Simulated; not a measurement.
## SnH$_{2}$SeIF: nudged elastic band

System: SnH$_{2}$SeIF, SMILES [F][SnH]([SeH])[I].
Method: RHF/def2-SVP.

It belongs to a series of runs on one base structure; here: band between the two ends. Figures and captions count atoms from 1; the log counts them from 0 in places.

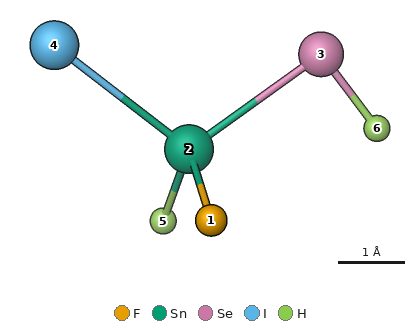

The starting structure (ball-and-stick view, seen at a tilt; atoms are numbered from 1 in the order of the input). Sticks mark near contacts. Bond lengths as drawn: F–Sn 1.92 Å, H–Se 1.46 Å, H–Sn 1.69 Å, I–Sn 2.68 Å and Se–Sn 2.52 Å.

## Input file
```yaml
crystal:
  periodic: [false, false, false]
  atoms:
    - { symbol: F, position_ang: [0.86209, -1.543632, -1.035818] }
    - { symbol: Sn, position_ang: [-0.087492, 0.035257, -0.500388] }
    - { symbol: Se, position_ang: [-0.15139, 0.098048, 2.018239] }
    - { symbol: I, position_ang: [-2.596887, -0.244421, -1.394828] }
    - { symbol: H, position_ang: [0.725792, 1.30724, -1.268213] }
    - { symbol: H, position_ang: [1.289887, 0.283507, 2.134708] }
basis:
  gaussian: { orbitals: def2-SVP }
hamiltonian:
  xc: hf
neb:
  order_check: false
  images: 9
  f_tol: 0.05
  max_iterations: 60
  final_atoms:
    - { symbol: F, position_ang: [1.00599909, -1.45991935, -1.11292098] }
    - { symbol: Sn, position_ang: [0.13982123, 0.16588242, -0.5803341] }
    - { symbol: Se, position_ang: [0.75320282, 0.65507627, 1.81308361] }
    - { symbol: I, position_ang: [-2.47587759, -0.35951814, -0.86420888] }
    - { symbol: H, position_ang: [0.67341719, 1.36650516, -1.64778367] }
    - { symbol: H, position_ang: [-0.05456273, -0.43202736, 2.34586402] }
  initial_path:
    images:
      - { positions_ang: [[0.86209, -1.543632, -1.035818], [-0.087492, 0.035257, -0.500388], [-0.15139, 0.098048, 2.018239], [-2.596887, -0.244421, -1.394828], [0.725792, 1.30724, -1.268213], [1.289887, 0.283507, 2.134708]] }
      - { positions_ang: [[0.8506677, -1.59733937, -1.11679803], [-0.05975754, -0.01154321, -0.50596619], [-0.04949511, -0.01069133, 2.01065736], [-2.58486949, -0.18545168, -1.33246164], [0.76004107, 1.29156055, -1.23533106], [1.12541338, 0.44946404, 2.13359956]] }
      - { positions_ang: [[0.83924539, -1.65104673, -1.19777806], [-0.03202309, -0.05834342, -0.51154437], [0.05239977, -0.11943066, 2.00307572], [-2.57285198, -0.12648236, -1.27009527], [0.79429014, 1.27588109, -1.20244912], [0.96093976, 0.61542108, 2.13249111]] }
      - { positions_ang: [[0.82782309, -1.7047541, -1.27875809], [-0.00428863, -0.10514362, -0.51712256], [0.15429466, -0.22816998, 1.99549408], [-2.56083447, -0.06751305, -1.20772891], [0.82853921, 1.26020164, -1.16956718], [0.79646614, 0.78137812, 2.13138267]] }
      - { positions_ang: [[0.81640079, -1.75846147, -1.35973812], [0.02344583, -0.15194383, -0.52270075], [0.25618954, -0.33690931, 1.98791243], [-2.54881696, -0.00854373, -1.14536255], [0.86278828, 1.24452218, -1.13668524], [0.63199252, 0.94733516, 2.13027423]] }
      - { positions_ang: [[0.80497848, -1.81216883, -1.44071815], [0.05118029, -0.19874404, -0.52827894], [0.35808443, -0.44564864, 1.98033079], [-2.53679945, 0.05042559, -1.08299618], [0.89703735, 1.22884273, -1.1038033], [0.4675189, 1.1132922, 2.12916578]] }
      - { positions_ang: [[0.8451826, -1.74171894, -1.37515872], [0.06890848, -0.12581875, -0.53868997], [0.43710811, -0.22550366, 1.94688136], [-2.52461508, -0.03156316, -1.03923872], [0.85231332, 1.25637522, -1.21259938], [0.36310257, 0.80422829, 2.17250543]] }
      - { positions_ang: [[0.88538673, -1.67126904, -1.30959928], [0.08663666, -0.05289346, -0.549101], [0.51613178, -0.00535868, 1.91343192], [-2.51243071, -0.1135519, -0.99548126], [0.80758929, 1.2839077, -1.32139545], [0.25868624, 0.49516437, 2.21584508]] }
      - { positions_ang: [[0.92559085, -1.60081915, -1.24403985], [0.10436485, 0.02003184, -0.55951204], [0.59515546, 0.21478631, 1.87998249], [-2.50024634, -0.19554065, -0.9517238], [0.76286526, 1.31144019, -1.43019152], [0.15426992, 0.18610046, 2.25918472]] }
      - { positions_ang: [[0.96579497, -1.53036925, -1.17848041], [0.12209304, 0.09295713, -0.56992307], [0.67417914, 0.43493129, 1.84653305], [-2.48806196, -0.2775294, -0.90796634], [0.71814122, 1.33897267, -1.5389876], [0.04985359, -0.12296345, 2.30252437]] }
      - { positions_ang: [[1.00599909, -1.45991935, -1.11292098], [0.13982123, 0.16588242, -0.5803341], [0.75320282, 0.65507627, 1.81308361], [-2.47587759, -0.35951814, -0.86420888], [0.67341719, 1.36650516, -1.64778367], [-0.05456273, -0.43202736, 2.34586402]] }
```

Machine: 2 threads of Intel Xeon (Granite Rapids), 16 GiB of memory available, shared host.

Launch command:
```bash
dft run input.yaml --threads 2 --pin off --max-ram 3072MiB --backend cpu --events-out ev --progress --plain --runs-dir out
```

## Output
```
Engine: dft, x86_64-unknown-linux-gnu
Functional definition: HF
  exchange = exact_x
  correlation = 0
1323 factors; integrals over basis functions are off by at most 3.2e-4 eV
mean field evaluation 1: about -81908.0930 eV, gradient 3.2e1 eV
mean field evaluation 2: about -81908.1961 eV, gradient 3.2e1 eV
mean field evaluation 4: about -81910.7056 eV, gradient 2.1e0 eV
mean field evaluation 8: about -81910.7461 eV, gradient 7.3e-2 eV
mean field -81910.74616592 eV, -3010.1644004996 hartree, gradient 5.7e-5 eV, S^2 0.000000; 0 other end points of the search recorded, 0 dependent functions left out
the calculation of the forces begins
reference -81910.74616592 eV, -3010.1644004996 hartree; 46, 46 occupied and 62, 62 virtual orbitals, 1323 factors
1323 factors; integrals over basis functions are off by at most 3.5e-4 eV
mean field evaluation 16: about -81910.7170 eV, gradient 2.1e0 eV
mean field -81910.75763825 eV, -3010.1648221000 hartree, gradient 5.7e-5 eV, S^2 0.000000; 0 other end points of the search recorded, 0 dependent functions left out
[... from here on the field's lines of each further geometry are left out, up to the last ...]
NEB iter   1: max|band force component| = 1.969e2 eV/Å  barrier→ = 57.5057 eV  barrier← = 57.5172 eV  Δτ_max = 0.2000 Å  (418 SCF iters)
NEB iter   2: max|band force component| = 1.381e2 eV/Å  barrier→ = 41.5051 eV  barrier← = 41.5166 eV  Δτ_max = 0.2000 Å  (346 SCF iters)
NEB iter   3: max|band force component| = 7.912e1 eV/Å  barrier→ = 16.8997 eV  barrier← = 16.9112 eV  Δτ_max = 0.1986 Å  (363 SCF iters)
NEB iter   4: max|band force component| = 4.618e1 eV/Å  barrier→ = 7.9749 eV  barrier← = 7.9864 eV  Δτ_max = 0.2000 Å  (367 SCF iters)
NEB iter   5: max|band force component| = 2.294e1 eV/Å  barrier→ = 3.3645 eV  barrier← = 3.3759 eV  Δτ_max = 0.1904 Å  (364 SCF iters)
NEB iter   6: max|band force component| = 1.083e1 eV/Å  barrier→ = 1.2783 eV  barrier← = 1.2898 eV  Δτ_max = 0.2000 Å  (363 SCF iters)
NEB iter   7: max|band force component| = 3.830e0 eV/Å  barrier→ = 0.8077 eV  barrier← = 0.8192 eV  Δτ_max = 0.1997 Å  (361 SCF iters)
NEB iter   8: max|band force component| = 2.097e0 eV/Å  barrier→ = 0.5487 eV  barrier← = 0.5602 eV  Δτ_max = 0.2000 Å  (356 SCF iters)
NEB iter   9: max|band force component| = 2.544e0 eV/Å  barrier→ = 0.1969 eV  barrier← = 0.2083 eV  Δτ_max = 0.1021 Å  (355 SCF iters)
NEB iter  10: max|band force component| = 1.257e0 eV/Å  barrier→ = 0.1158 eV  barrier← = 0.1273 eV  Δτ_max = 0.1953 Å  (364 SCF iters)
NEB iter  11: max|band force component| = 3.529e-1 eV/Å  barrier→ = 0.0311 eV  barrier← = 0.0426 eV  CI = image 3  Δτ_max = 0.1697 Å  (359 SCF iters)
NEB iter  12: max|band force component| = 3.615e-1 eV/Å  barrier→ = 0.0339 eV  barrier← = 0.0454 eV  CI = image 6  Δτ_max = 0.0825 Å  (366 SCF iters)
NEB iter  13: max|band force component| = 1.372e-1 eV/Å  barrier→ = 0.0295 eV  barrier← = 0.0409 eV  CI = image 3  Δτ_max = 0.0207 Å  (368 SCF iters)
the calculation of the forces begins
reference -81910.75066855 eV, -3010.1645659681 hartree; 46, 46 occupied and 62, 62 virtual orbitals, 1323 factors
1323 factors; integrals over basis functions are off by at most 4.4e-4 eV
mean field evaluation 1376: about -81910.7167 eV, gradient 2.7e-5 eV
mean field -81910.71672957 eV, -3010.1633187339 hartree, gradient 8.6e-6 eV, S^2 0.000000; 1 other end points of the search recorded, 0 dependent functions left out
the calculation of the forces begins
reference -81910.71672957 eV, -3010.1633187339 hartree; 46, 46 occupied and 62, 62 virtual orbitals, 1323 factors
NEB iter  14: max|band force component| = 4.201e-2 eV/Å  barrier→ = 0.0294 eV  barrier← = 0.0409 eV  CI = image 3  Δτ_max = 0.0000 Å  (949 SCF iters)
```

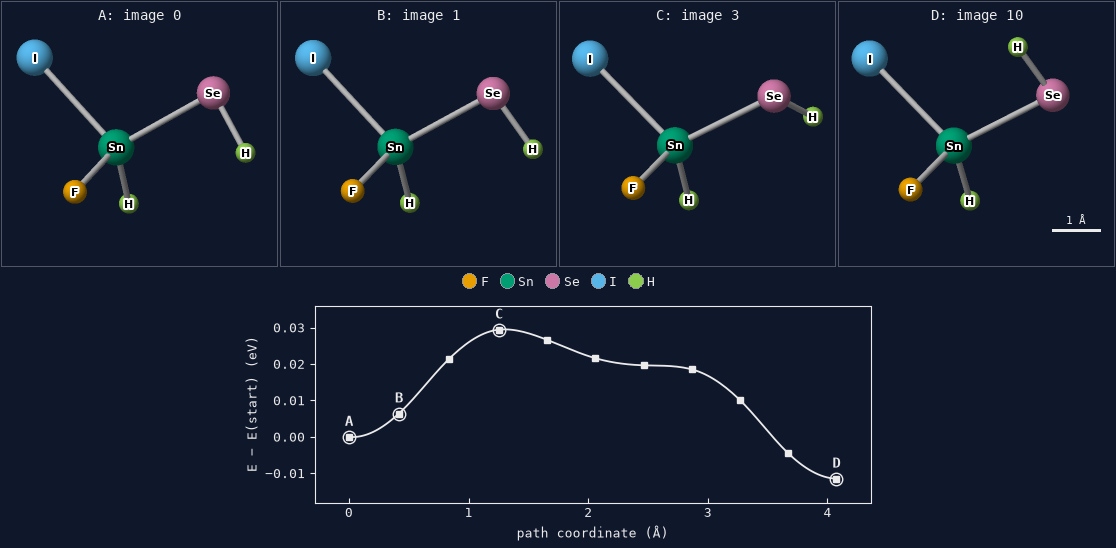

Images of the last band (counted from 0; ball-and-stick, seen at a tilt) above the energy along the path; the line is a cubic interpolation that uses the forces. The highest image is number 3, 0.029 eV above the start and 0.041 eV above the end (the climbing image); the end lies 0.011 eV below the start. The path is 4.07 Å long. The band converged in 14 iterations.

```
Total energy: -81910.71672957 eV, -3010.1633187339 hartree
Atom 0 at     0.724240    -1.685730    -1.296798 Å, force     0.007296    -0.014822    -0.007444 eV/Å
Atom 1 at     0.004620    -0.100864    -0.496872 Å, force    -0.008755     0.012863     0.009379 eV/Å
Atom 2 at     0.271419    -0.394051     1.995647 Å, force    -0.007179    -0.014261    -0.002768 eV/Å
Atom 3 at    -2.562080    -0.070301    -1.276646 Å, force     0.000650    -0.000402    -0.000490 eV/Å
Atom 4 at     0.853234     1.216689    -1.140761 Å, force     0.000261     0.002057     0.000474 eV/Å
Atom 5 at     0.750567     0.970256     2.169130 Å, force     0.007727     0.014565     0.000849 eV/Å
Dipole moment:     0.132560     0.648342     0.249222 e Å
this run last wrote the band of iteration 14 to [file]
```

## The last band as extended XYZ (Å, eV, eV/Å)
```
6
Properties=species:S:1:pos:R:3:forces:R:3 image=0 energy=-81910.74617
F     0.8621   -1.5436   -1.0358    0.0001  -0.0006  -0.0010
Sn   -0.0875    0.0353   -0.5004   -0.0057  -0.0006  -0.0017
Se   -0.1514    0.0980    2.0182    0.0081   0.0014   0.0017
I    -2.5969   -0.2444   -1.3948    0.0039   0.0001   0.0006
H     0.7258    1.3072   -1.2682    0.0010  -0.0002   0.0021
H     1.2899    0.2835    2.1347   -0.0074  -0.0001  -0.0019
6
Properties=species:S:1:pos:R:3:forces:R:3 image=1 energy=-81910.73975
F     0.7995   -1.6009   -1.1531    0.0038   0.0036   0.0069
Sn   -0.0735   -0.0261   -0.4910    0.0062   0.0080   0.0003
Se   -0.0817   -0.0937    2.0285   -0.0266   0.0043  -0.0031
I    -2.5908   -0.1889   -1.3893   -0.0048  -0.0061  -0.0017
H     0.7791    1.2720   -1.1673   -0.0055   0.0011  -0.0047
H     1.2093    0.5736    2.1258    0.0270  -0.0108   0.0022
6
Properties=species:S:1:pos:R:3:forces:R:3 image=2 energy=-81910.72479
F     0.7551   -1.6446   -1.2479    0.0075  -0.0061   0.0032
Sn   -0.0424   -0.0757   -0.4880   -0.0100   0.0238   0.0022
Se    0.0680   -0.2740    2.0244   -0.0069   0.0175  -0.0040
I    -2.5798   -0.1330   -1.3503    0.0053  -0.0081  -0.0024
H     0.8166    1.2429   -1.1166   -0.0080  -0.0039   0.0009
H     1.0244    0.8204    2.1321    0.0121  -0.0233   0.0001
6
Properties=species:S:1:pos:R:3:forces:R:3 image=3 energy=-81910.71673
F     0.7242   -1.6857   -1.2968    0.0073  -0.0148  -0.0074
Sn    0.0046   -0.1009   -0.4969   -0.0088   0.0129   0.0094
Se    0.2714   -0.3941    1.9956   -0.0072  -0.0143  -0.0028
I    -2.5621   -0.0703   -1.2766    0.0006  -0.0004  -0.0005
H     0.8532    1.2167   -1.1408    0.0003   0.0021   0.0005
H     0.7506    0.9703    2.1691    0.0077   0.0146   0.0008
6
Properties=species:S:1:pos:R:3:forces:R:3 image=4 energy=-81910.71954
F     0.7060   -1.7230   -1.3107    0.0105  -0.0276  -0.0147
Sn    0.0594   -0.1067   -0.5141   -0.0119   0.0227   0.0172
Se    0.4641   -0.4307    1.9559    0.0051   0.0206   0.0012
I    -2.5399    0.0076   -1.1754    0.0007   0.0026   0.0043
H     0.8986    1.1850   -1.2196    0.0052   0.0021  -0.0062
H     0.4537    1.0038    2.2175   -0.0096  -0.0204  -0.0018
6
Properties=species:S:1:pos:R:3:forces:R:3 image=5 energy=-81910.72457
F     0.7016   -1.7504   -1.3097    0.0099  -0.0290  -0.0105
Sn    0.1182   -0.0999   -0.5345   -0.0234   0.0249   0.0243
Se    0.6242   -0.3922    1.9213    0.0139  -0.0169  -0.0134
I    -2.5122    0.0867   -1.0436    0.0050   0.0010  -0.0007
H     0.9464    1.1429   -1.3338    0.0071   0.0045  -0.0074
H     0.1638    0.9489    2.2540   -0.0125   0.0155   0.0076
6
Properties=species:S:1:pos:R:3:forces:R:3 image=6 energy=-81910.72652
F     0.7742   -1.7107   -1.3340   -0.0114   0.0416   0.0283
Sn    0.1688   -0.0663   -0.5542    0.0198  -0.0274  -0.0170
Se    0.7999   -0.2716    1.8825    0.0209  -0.0255  -0.0128
I    -2.4924    0.0356   -0.8902   -0.0101   0.0010  -0.0020
H     0.9121    1.1703   -1.4428   -0.0014  -0.0066   0.0002
H    -0.1206    0.7787    2.2925   -0.0178   0.0168   0.0032
6
Properties=species:S:1:pos:R:3:forces:R:3 image=7 energy=-81910.72764
F     0.8868   -1.6322   -1.3379   -0.0083   0.0226   0.0232
Sn    0.2118   -0.0108   -0.5672   -0.0234   0.0049  -0.0301
Se    0.9106   -0.0548    1.8597   -0.0150   0.0042   0.0065
I    -2.4652   -0.0844   -0.7981    0.0369   0.0018   0.0042
H     0.8592    1.2315   -1.5213   -0.0074  -0.0179   0.0057
H    -0.3612    0.4867    2.3185    0.0172  -0.0157  -0.0094
6
Properties=species:S:1:pos:R:3:forces:R:3 image=8 energy=-81910.73609
F     0.9463   -1.5790   -1.2841   -0.0077  -0.0007   0.0098
Sn    0.2185    0.0489   -0.5776    0.0019   0.0090  -0.0045
Se    0.9395    0.2285    1.8348    0.0349   0.0183  -0.0095
I    -2.4481   -0.1857   -0.7601   -0.0021   0.0014   0.0009
H     0.8079    1.2650   -1.5972    0.0064  -0.0028  -0.0079
H    -0.4221    0.1584    2.3379   -0.0334  -0.0252   0.0112
6
Properties=species:S:1:pos:R:3:forces:R:3 image=9 energy=-81910.75067
F     0.9802   -1.5041   -1.2301   -0.0044  -0.0015   0.0086
Sn    0.1870    0.1186   -0.5838   -0.0026   0.0001   0.0028
Se    0.8905    0.4729    1.8109   -0.0027   0.0192  -0.0035
I    -2.4585   -0.2896   -0.7622   -0.0009   0.0050  -0.0035
H     0.7264    1.3315   -1.6338    0.0045   0.0001  -0.0059
H    -0.2835   -0.1934    2.3526    0.0060  -0.0230   0.0016
6
Properties=species:S:1:pos:R:3:forces:R:3 image=10 energy=-81910.75764
F     1.0060   -1.4599   -1.1129    0.0062  -0.0086  -0.0030
Sn    0.1398    0.1659   -0.5803   -0.0093   0.0076   0.0078
Se    0.7532    0.6551    1.8131    0.0029   0.0023  -0.0010
I    -2.4759   -0.3595   -0.8642   -0.0004   0.0003  -0.0015
H     0.6734    1.3665   -1.6478    0.0010  -0.0007   0.0009
H    -0.0546   -0.4320    2.3459   -0.0003  -0.0009  -0.0032
```

## Results in brief

| quantity | value |
| --- | --- |
| outcome | converged |
| highest image above the start | 0.029 eV |
| highest image above the end | 0.041 eV |
| wall time | 3.9 min (CPU time 7.2 min) |
| peak memory | 0.33 GiB |

## Remarks

Whether the highest image is a saddle point, and of what order, was not checked.
